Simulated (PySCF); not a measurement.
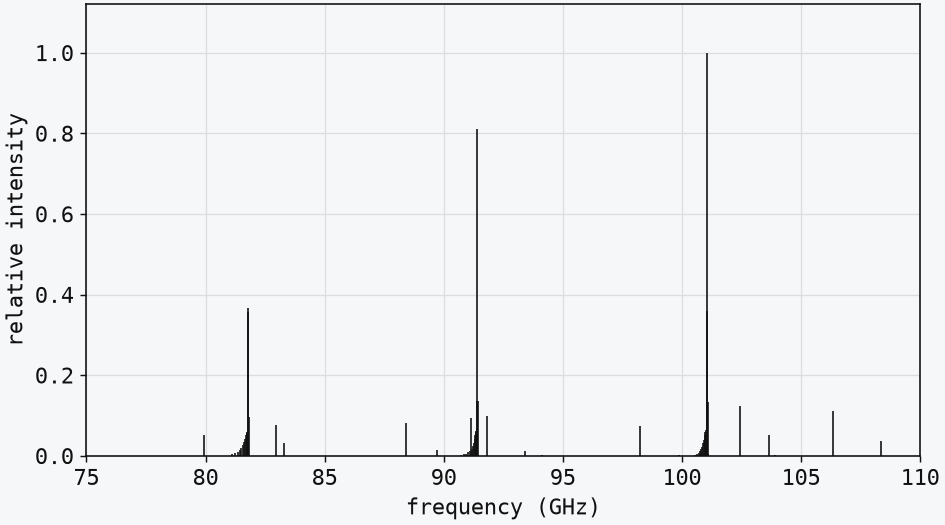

Simulated rotational absorption lines between 75 and 110 GHz at 40 K: rigid rotor with the equilibrium constants and dipole of one optimised conformer (PBE0-D3(BJ)/def2-SVP, PySCF 2.14.0), commonest isotopes; no centrifugal distortion, hyperfine structure, internal rotation or nuclear-spin weights; lines within 1 MHz of each other are summed.

Which molecule gives this spectrum?
A. C₃H₄N₂ (1H-imidazole), SMILES c1c[nH]cn1
B. CH₄AlF, SMILES [CH3][AlH][F], singlet
C. SiHF (HSiF), SMILES F[SiH]

Answer. Option A. Rotational constants A, B, C = 9.816, 9.436, 4.811 GHz, |μa|, |μb|, |μc| = 3.76, 0.56, 0.01 D.

Caveats: coarse grid, loose stop and no frequency check, small forces are noise and the end may be a saddle.

Cost: 3 timed runs behind this (PBE0-D3(BJ)/def2-SVP geometry optimisation; inputs of 3 to 9 atoms) needed 4.4 to 59 s of wall time each, on one thread of Intel Xeon at 2.5 GHz. The hosts were shared with other jobs.
